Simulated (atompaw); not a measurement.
**Fe: pseudopotential generation**

Iron (Fe, Z = 26), core [Ne], reference valence 3s2 3p6 3d6 4s2 4p0, valence charge 16. Level asked for: PAW (atompaw) potential, LDA (PW92), scalar-relativistic, made with atompaw 4.2.0.5.

The input:
```
Fe 26
LDA-PW scalarrelativistic loggrid 1500 logderivrange -9 5 351
4 4 3 0 0 0
4 1 0
3 2 6
0 0 0
c
c
v
v
c
v
v
v
2
1.50 1.20 1.05 1.10
n
n
y
-0.05
n
custom rrkj gramschmidtortho sinc
3 0 troulliermartins
0.95
1.10
1.35
1.50
1.50
1.50
```

The lines that ask for output files, and the closing END, are left off the end of the input.

Hardware: 1 CPU thread, shared host.

Launched with:
```bash
atompaw < Fe.input > Fe.log
```

Log:
```
 Completed calculations for Fe (AE)

 Exchange-correlation type: LDA, Perdew-Wang correlation

 Radial integration grid is logarithmic
 r0 =   3.1899155E-04 h =   8.2937802E-03   n =      1500 rmax =   8.0000000E+01

 Scalar relativistic calculation

 AEatom converged in  44 iterations
   nz     =  26.00
   delta  =       3.233810214846E-15

 All Electron Orbital energies:
  n  l      occupancy      energy
  1  0      2.0000000E+00 -5.1326067E+02
  2  0      2.0000000E+00 -6.0113845E+01
  3  0      2.0000000E+00 -6.8731994E+00
  4  0      2.0000000E+00 -4.0292829E-01
  2  1      6.0000000E+00 -5.1301256E+01
  3  1      6.0000000E+00 -4.4047736E+00
  4  1      0.0000000E+00 -1.0517665E-01
  3  2      6.0000000E+00 -5.6980485E-01

 Total energy
   Total                    :    -2540.37814544585217

 ---
 Completed calculations for Fe (SC)

 Exchange-correlation type: LDA, Perdew-Wang correlation

 Radial integration grid is logarithmic
 r0 =   3.1899155E-04 h =   8.2937802E-03   n =      1500 rmax =   8.0000000E+01

 Scalar relativistic calculation

 SCatom converged in   4 iterations
   nz     =  26.00
   delta  =       1.022530001178E-16

 Valence Electron Orbital energies:
  n  l      occupancy      energy
   3  0      2.0000000E+00 -6.8731994E+00
   4  0      2.0000000E+00 -4.0292829E-01
   3  1      6.0000000E+00 -4.4047736E+00
   4  1      0.0000000E+00 -1.0517665E-01
   3  2      6.0000000E+00 -5.6980484E-01

 Total energy
   Total                    :    -2540.37814544238836
   Valence                  :     -324.01520715342929

 PAW parameters:
       lmax =            2
         rc =    1.5054592805377087
        irc =         1021
   rc_shape =    1.2033541374284615
    rc_vloc =    1.0537704847976055
    rc_core =    1.1075518583890613
   Vloc: Norm-conserving Troullier-Martins with l= 3;e=   0.0000E+00
   Projector type: RRKJ pseudization + Gram-Schmidt ortho.
   Sinc^2 compensation charge shape zeroed at   1.2034E+00

 Number of basis functions     6
 No.   n  nodes  l      Energy         Cp coeff         Occ
  1    3    2    0   -0.6873199E+01  0.1000000E+01  0.2000000E+01
  2    4    3    0   -0.4029283E+00  0.4001710E-02  0.2000000E+01
  3    3    1    1   -0.4404774E+01  0.1000000E+01  0.6000000E+01
  4    4    2    1   -0.1051767E+00 -0.9499411E+00  0.0000000E+00
  5    3    0    2   -0.5698048E+00  0.1000000E+01  0.6000000E+01
  6  999    1    2   -0.5000000E-01  0.1358651E-01  0.0000000E+00

 Eigenvalues of overlap operator (in the basis of projectors):
    1       -8.41353777E+00
    2       -5.41711465E-01
    3        1.69697282E+00
    4        8.83128049E+00
    5        2.05772789E+01
    6        5.13729604E+01

The overlap operator has at least one negative eigenvalue!
It might be not positive definite...
Program is stopping.
This probably means that your projectors are too similar
or that your PAW basis is incomplete.
Advice: try to change your input parameters (f.i. : reference energies).
```

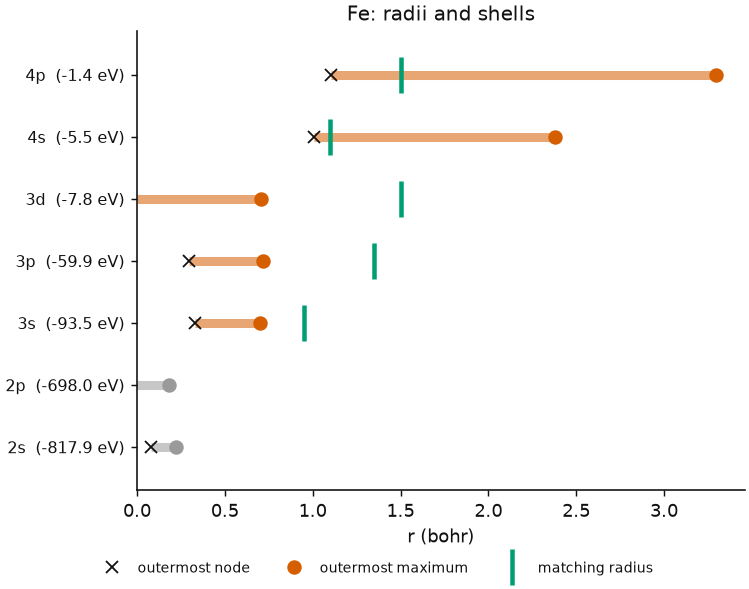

Fig. 1: Outer shells of the all-electron reference atom: each bar runs from the outermost node (or the nucleus) to the outermost maximum of u(r); the tick is the radius chosen for the pseudo-wave. Shells without a tick have no pseudo-wave of their own. Levels, nodes and maxima are from ld1.x, scalar-relativistic.

- Radii against the shells: 3s: 0.95 bohr, outside the maximum; 3p: 1.35 bohr, outside the maximum; 3d: 1.50 bohr, outside the maximum; 4s: 1.10 bohr, between node and maximum; 4p: 1.50 bohr, between node and maximum.

Outcome:

- outcome: ended with an error
- wall time: 6.7 s

What went wrong:

The generator stopped with the message “atompaw: The overlap operator has at least one negative eigenvalue!”. In words: the overlap operator built from these waves and projectors is not positive definite.
